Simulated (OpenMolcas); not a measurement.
## InCl: energy and gradient calculation (part 1 of 3)

System: InCl.
Method: CASSCF/ANO-R2, sfX2C (OpenMolcas 26.06).

The geometry comes from this level: PBE0-D4/def2-TZVP.

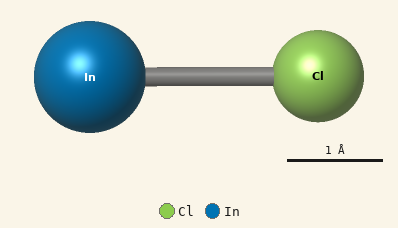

The structure (ball-and-stick view, seen on its broad side). Sticks mark near contacts. Bond lengths as drawn: Cl–In 2.41 Å.

**Input file**
```
>>> EXPORT MOLCAS_PRINT=2
&GATEWAY
COORD=mol.xyz
BASIS=ANO-R2
GROUP=NoSym
RICD
&SEWARD
&RASSCF
FILEORB=$CurrDir/step2.RasOrb
SPIN=1
NACTEL=6 0 0
INACTIVE=30
RAS2=6
CIROOT=4 4 1
RLXROOT=1
ORBLISTING=NoCore
ORBAPPEAR=Compact
&ALASKA
```

**File mol.xyz**
```
2

Cl     0.000000     0.000000    -0.013930
In     0.000000     0.000000     2.399590
```

Machine: 1 thread of Arm Neoverse V1, 24 GiB of memory available, shared host.

Launched with:
```bash
export MOLCAS_MEM=1860
pymolcas step3.inp > step3.log
```

**Output**
```
--- Start Module: gateway ---

                                              &GATEWAY

                       available to each process: 1.9 GB of memory, 1 thread

++    Symmetry information:
      ---------------------

                    Character Table for C1

                             E
                    a        1  x, y, xy, Rz, z, xz, Ry, yz, Rx, I
--

++    Basis set information:
      ----------------------

      Basis set label: CL.ANO-R...5S4P3D1F.

      Electronic valence basis set:
      ------------------
      Associated Effective Charge  17.000000 au
      Associated Actual Charge     17.000000 au
      Nuclear Model: Finite nucleus - Gaussian distribution
        Gaussian exponent, Xi/bohr**(-2):  3.84638E+08

      Shell  nPrim  nBasis  Cartesian Spherical Contaminant
         s      17       5        X
         p      11       4        X
         d       7       3                 X
         f       5       1                 X

      Basis set label: IN.ANO-R...7S6P4D2F1G.

      Electronic valence basis set:
      ------------------
      Associated Effective Charge  49.000000 au
      Associated Actual Charge     49.000000 au
      Nuclear Model: Finite nucleus - Gaussian distribution
        Gaussian exponent, Xi/bohr**(-2):  1.95486E+08

      Shell  nPrim  nBasis  Cartesian Spherical Contaminant
         s      23       7        X
         p      18       6        X
         d      12       4                 X
         f       6       2                 X
         g       5       1                 X
--

++    Molecular structure info:
      -------------------------

                    ************************************************
                    **** Cartesian Coordinates / bohr, angstrom ****
                    ************************************************

     Center  Label                x              y              z                     x              y              z
        1      CL1              0.000000       0.000000      -0.026324              0.000000       0.000000      -0.013930
        2      IN2              0.000000       0.000000       4.534568              0.000000       0.000000       2.399590
--

            Nuclear Potential Energy            182.63971974 au

--- Stop Module: gateway /rc=_RC_ALL_IS_WELL_ ---
--- Module gateway spent 10 seconds ---

--- Start Module: seward ---

                                              &SEWARD

                       available to each process: 1.9 GB of memory, 1 thread

               SEWARD will generate:
                  Multipole Moment integrals up to order  2
                  Kinetic Energy integrals
                  Nuclear Attraction integrals (finite nuclei - Gaussian type)
                  One-Electron Hamiltonian integrals
                  Velocity integrals
                  Relativistic X2C integrals
                  Orbital angular momentum around (  0.0000   0.0000   3.4704 )
                  Velocity quadrupole around (  0.0000   0.0000   3.4704 )
                  Atomic mean-field integrals
                  RI decomposed two-electron repulsion integrals stored Cholesky style
                   - acCD auxiliary basis
                   - CD Threshold:   1.00E-04

                   Integrals are discarded if absolute value <: 1.00E-14
                   Integral cutoff threshold is set to       <: 1.00E-16

            Nuclear Potential Energy            182.63971974 au

      Basis set specifications :
      Symmetry species         a
      Basis functions          107

--- Stop Module: seward /rc=_RC_ALL_IS_WELL_ ---
--- Module seward spent 6 seconds ---

--- Start Module: rasscf ---

                                              &RASSCF

                       available to each process: 1.9 GB of memory, 1 thread

      Header of the ONEINT file:
      --------------------------

      OrdInt status: non-squared

      Cartesian coordinates in angstrom:
      -----------------------------------------------------
      No.  Label        X            Y            Z
      -----------------------------------------------------
       1   CL1        0.00000000   0.00000000  -0.01393000
       2   IN2        0.00000000   0.00000000   2.39959000
      -----------------------------------------------------
      Nuclear repulsion energy =  182.63971974

++    Wave function specifications:
      -----------------------------

      Number of closed shell electrons          60
      Number of electrons in active shells       6
      Max number of holes in RAS1 space          0
      Max nr of electrons in RAS3 space          0
      Number of inactive orbitals               30
      Number of active orbitals                  6
      Number of secondary orbitals              71
      Spin quantum number                      0.0
      State symmetry                             1
--

++    Orbital specifications:
      -----------------------

      Symmetry species                           1
                                                 a
      Frozen orbitals                            0
      Inactive orbitals                         30
      Active orbitals                            6
      RAS1 orbitals                              0
      RAS2 orbitals                              6
      RAS3 orbitals                              0
      Secondary orbitals                        71
      Deleted orbitals                           0
      Number of basis functions                107
--

++    CI expansion specifications:
      ----------------------------

      Number of CSFs                           175
      Number of spin combinations              210
      Number of determinants                   400
      Number of root(s) required                 4
      Root chosen for geometry opt.              1
      CI roots used                              1     2     3     4
      weights                                0.250 0.250 0.250 0.250
      highest root included in the CI            4
      max. size of the explicit Hamiltonian    175
--

++    Optimization specifications:
      ----------------------------

      RASSCF algorithm: LK RI/DF
      Maximum number of macro iterations       200
      Maximum number of SX iterations          100
      Threshold for RASSCF energy            1.000E-08
      Threshold for max MO rotation          1.000E-01
      Threshold for max BLB element          1.000E-04
      Level shift parameter                  5.000E-01
      Make Quasi-Newton update
--

      The MO-coefficients are taken from the file:
      step2.RasOrb
      Title: RASSCF average (pseudo-natural) orbitals

      Total molecular charge    0.00

      ************************************************************************************************************************
      *                                            Wave function control section                                             *
      ************************************************************************************************************************

                                         RASSCF iterations: Energy and convergence statistics
                                         ----------------------------------------------------

          iter iter root      energy       change     param      element    value   shift minimum  type update hh:mm:ss
 Nr of preliminary CI iterations:   1
      Total energies have been shifted. Add                -6000.00 au
        1   1    3    0  -339.20766509    0.00E+00   9.80E-06   24  38 1 -2.40E-06   0.34   0.00    SX    NO    0:00:01
        2   1    3    0  -339.20766509   -1.70E-10   4.50E-06   24  38 1 -7.91E-07   0.34   0.00    SX    NO    0:00:00
        3   1    3    0  -339.20766509    5.37E-11   2.28E-06   33  37 1 -4.73E-07   0.34   0.00    SX    NO    0:00:00
        4   1    2    0  -339.20766509   -2.91E-11   1.16E-06   33  37 1 -2.73E-07   0.34   0.00    SX    NO    0:00:00
      Convergence after  4 iterations
        5   1    2    0  -339.20766509    1.82E-12   1.16E-06   33  37 1 -1.69E-07   0.34   0.00    SX    NO    0:00:00

      ************************************************************************************************************************
                                                      Wave function printout:
                       occupation of active orbitals, and spin coupling of open shells (u,d: Spin up or down)
      ************************************************************************************************************************

      Note: transformation to natural orbitals
      has been made, which may change the order of the CSFs.

      printout of CI-coefficients larger than  0.05 for root  1
      energy=   -6339.348046
      conf/sym  111111     Coeff  Weight
             1  222000  -0.97006 0.94102
             4  22u00d   0.14512 0.02106
             5  2u2d00  -0.10561 0.01115
             9  u220d0  -0.10561 0.01115
            16  220002   0.06409 0.00411

      printout of CI-coefficients larger than  0.05 for root  2
      energy=   -6339.166560
      conf/sym  111111     Coeff  Weight
             3  22u0d0  -0.99687 0.99375

      printout of CI-coefficients larger than  0.05 for root  3
      energy=   -6339.166560
      conf/sym  111111     Coeff  Weight
             2  22ud00  -0.99687 0.99375

      printout of CI-coefficients larger than  0.05 for root  4
      energy=   -6339.149495
      conf/sym  111111     Coeff  Weight
             6  2u20d0  -0.69609 0.48454
             8  u22d00  -0.69609 0.48454
            21  2ud0ud  -0.06169 0.00381
            26  u2du0d  -0.06169 0.00381
            30  202ud0   0.05143 0.00264
            42  022ud0   0.05143 0.00264
            49  2uu0dd   0.06823 0.00466
            51  u2ud0d   0.06823 0.00466

      Natural orbitals and occupation numbers for root  1
      sym 1:   1.991111   1.991111   1.973811   0.011208   0.011208   0.021552

      Natural orbitals and occupation numbers for root  2
      sym 1:   1.998387   1.997584   0.999333   0.001734   1.000116   0.002846

      Natural orbitals and occupation numbers for root  3
      sym 1:   1.997584   1.998387   0.999333   1.000116   0.001734   0.002846

      Natural orbitals and occupation numbers for root  4
      sym 1:   1.499800   1.499800   1.988939   0.500821   0.500821   0.009820

      ************************************************************************************************************************
      *                                                    Final results                                                     *
      ************************************************************************************************************************

++    Final optimization conditions:
      ------------------------------

      Average CI energy                           -6339.20766509
      RASSCF energy for state  1                  -6339.34804648
      Super-CI energy                                -0.00000000
      RASSCF energy change                            0.00000000
      Max change in MO coefficients               1.774E-06
      Max non-diagonal density matrix element     1.164E-06
      Maximum BLB matrix element                 -1.685E-07
      (orbital pair  33,  37 in symmetry   1)
      Norm of electronic gradient            1.130E-01
--

      Final state energy(ies):
      ------------------------

::    RASSCF root number  1 Total energy:  -6339.34804648
::    RASSCF root number  2 Total energy:  -6339.16655961
::    RASSCF root number  3 Total energy:  -6339.16655961
::    RASSCF root number  4 Total energy:  -6339.14949465

++    Molecular orbitals:
      -------------------

      Pseudonatural active orbitals and approximate occupation numbers

      MOLECULAR ORBITALS FOR SYMMETRY SPECIES 1: a

      INDEX  ENERGY  OCCUPATION COEFFICIENTS ...
          1-1031.9613    2.0000
                40 IN2    1s     ( 0.9872)  41 IN2    2s     (-0.1590)
          2 -157.8585    2.0000
                40 IN2    1s     ( 0.1591)  41 IN2    2s     ( 0.9727)  42 IN2    3s     (-0.1685)
          3 -141.5054    2.0000
                47 IN2    2px    ( 0.7507)  53 IN2    2py    ( 0.6603)
          4 -141.5054    2.0000
                47 IN2    2px    ( 0.6603)  53 IN2    2py    (-0.7507)
          5 -141.5052    2.0000
                59 IN2    2pz    ( 0.9998)
          6 -105.2550    2.0000
                 1 CL1    1s     ( 0.9987)
          7  -31.4020    2.0000
                41 IN2    2s     ( 0.1691)  42 IN2    3s     ( 0.9810)
          8  -25.9004    2.0000
                48 IN2    3px    ( 0.5426)  54 IN2    3py    ( 0.8396)
          9  -25.9004    2.0000
                48 IN2    3px    (-0.8396)  54 IN2    3py    ( 0.5426)
         10  -25.8999    2.0000
                60 IN2    3pz    ( 0.9997)
         11  -17.3489    2.0000
                65 IN2    3d2-   ( 0.7972)  81 IN2    3d2+   (-0.6037)
         12  -17.3489    2.0000
                65 IN2    3d2-   ( 0.6037)  81 IN2    3d2+   ( 0.7972)
         13  -17.3485    2.0000
                69 IN2    3d1-   ( 0.7710)  77 IN2    3d1+   ( 0.6368)
         14  -17.3485    2.0000
                69 IN2    3d1-   (-0.6368)  77 IN2    3d1+   ( 0.7710)
         15  -17.3483    2.0000
                73 IN2    3d0    ( 1.0000)
         16  -10.6694    2.0000
                 2 CL1    2s     ( 0.9986)
         17   -8.0698    2.0000
                14 CL1    2pz    ( 1.0000)
         18   -8.0688    2.0000
                 6 CL1    2px    ( 0.5133)  10 CL1    2py    ( 0.8582)
         19   -8.0688    2.0000
                 6 CL1    2px    ( 0.8582)  10 CL1    2py    (-0.5133)
         20   -5.3178    2.0000
                43 IN2    4s     ( 0.9953)
         21   -3.5915    2.0000
                61 IN2    4pz    ( 0.9997)
         22   -3.5904    2.0000
                49 IN2    4px    ( 0.4123)  55 IN2    4py    ( 0.9109)
         23   -3.5904    2.0000
                49 IN2    4px    ( 0.9109)  55 IN2    4py    (-0.4123)
         24   -1.1127    2.0000
                 3 CL1    3s     ( 0.8991)  74 IN2    4d0    ( 0.3379)
         25   -1.0244    2.0000
                70 IN2    4d1-   (-0.8920)  78 IN2    4d1+   (-0.4497)
         26   -1.0244    2.0000
                70 IN2    4d1-   (-0.4497)  78 IN2    4d1+   ( 0.8920)
         27   -1.0227    2.0000
                66 IN2    4d2-   ( 0.7972)  82 IN2    4d2+   (-0.6036)
         28   -1.0227    2.0000
                66 IN2    4d2-   ( 0.6036)  82 IN2    4d2+   ( 0.7972)
         29   -1.0161    2.0000
                 3 CL1    3s     (-0.3694)  74 IN2    4d0    ( 0.9345)
         30   -0.4929    2.0000
                 3 CL1    3s     (-0.1980)  15 CL1    3pz    ( 0.4761)  44 IN2    5s     ( 0.7814)
         31   -0.4728    1.8682
                 7 CL1    3px    ( 0.8747)  11 CL1    3py    (-0.4350)
         32   -0.4728    1.8682
                 7 CL1    3px    (-0.4350)  11 CL1    3py    (-0.8747)
         33   -0.3271    1.4831
```

Cost: the OpenMolcas run behind this (2 atoms in its input) needed 42 s of wall time on one thread of Arm Neoverse V1. The machine was shared with other jobs.
